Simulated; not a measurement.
# Stretching a chain: linear Zr chain

Runs of a linear Zr chain, by LDA; each point is a run of its own.

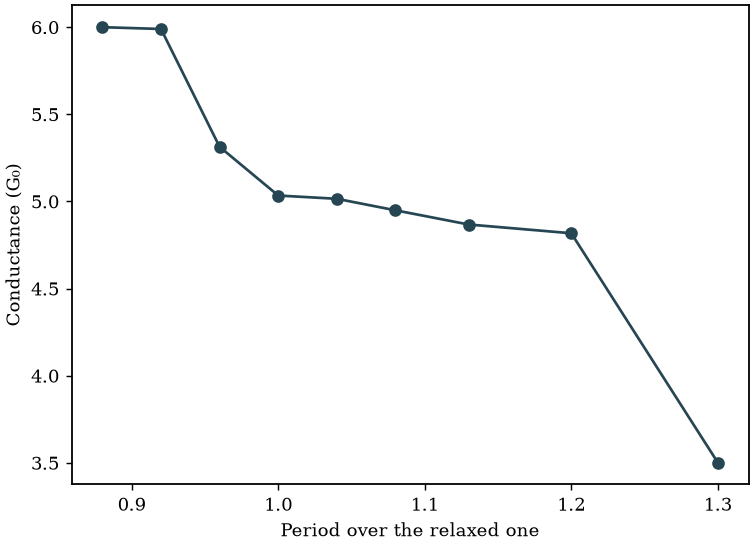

At the relaxed period the conductance is 5.03 G₀; squeezed to 0.88 of it the chain has 6.00 and drawn out to 1.30 it has 3.50. The sizes of the chain's magnetic moments add up to 0.0 μB a cell at 0.88 and 2.8 at 1.3. They change most between 1.2 and 1.3, from 0.6 to 2.8 μB, where the conductance goes from 4.82 to 3.50 G₀; runs started from other moments may change elsewhere. The atoms stay evenly spaced along the axis here, where a real chain might bend, pair up or break. The values count the open channels of a perfect chain, without contacts. Thermal smearing or an odd number of channels over both spins keeps some of them from being whole numbers.

Unless a measurement is named, the values are calculated.

Measured cost of this study's runs, whether or not they are used above (SCF and transmission, LDA, spin-polarised, Zr, 1 atom, cutoff 420 eV), all on 4 threads of Intel Xeon 6975P-C (Granite Rapids), shared host:

| k-mesh | wall time |
| --- | --- |
| 1×1×38 | 10 s |
| 1×1×36 | 9.6 s |
| 1×1×34 | 9.5 s |
| 1×1×33 | 12 s |
| 1×1×32 | 11 s |
| 1×1×31 | 14 s |
| 1×1×29 | 11 s |
| 1×1×28 | 7.3 s |
| 1×1×26 | 9.2 s |
